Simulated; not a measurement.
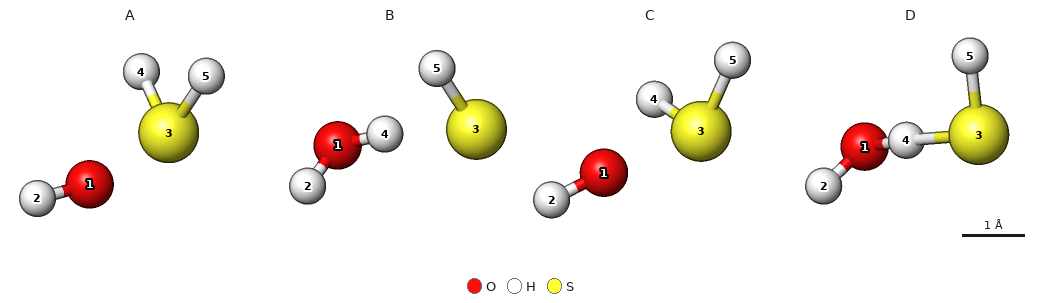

4 geometries from one relaxation of H$_{3}$SO (charge −1), in shuffled order. A ball-and-stick model, seen from a free direction.

Theory: RKS PBE0-D4/def2-TZVPD. Settings: force threshold 0.005 eV/Å; at most 200 steps.

Put them in the order of the run, from the start to the converged end.

Answer. A, C, D, B. They are steps 0, 10, 14, 22, at +2.012 eV, +1.832 eV, +0.337 eV relative to the last. After 21 accepted moves (22 points after the start) the energy has fallen by 2.012 eV. Largest force component: 0.66 eV/Å at the start, 0.0013 eV/Å at the end. The line search rejected the trial step at point 18 of the run. The largest move after the best rigid fit is that of H4, 1.17 Å. By element the largest moves are H 1.17 Å, S 0.83 Å, O 0.66 Å. Some distances before and after: O1–H4 2.331 → 0.997 Å, S3–H4 1.354 → 2.200 Å, O1–S3 2.520 → 3.181 Å, S3–H5 1.419 → 1.345 Å. New bonds form, among them: O1–H4 (2.33 → 1.00 Å). Bonds break, among them: S3–H4 (1.35 → 2.20 Å).

Limits of the set-up: the start holds two separate molecules, 2.3 Å apart at their closest, whose relative position is a soft coordinate.

Timing: the PBE0-D4/def2-TZVPD relaxation behind this (5 atoms in its input) took 29 s (wall time) on 2 threads of Arm Neoverse V1. Command: `dft run in.yaml --threads 2 --pin off --events-out ev --progress --plain --max-ram 5222MiB`. The host was shared with other jobs. The program was a development build.
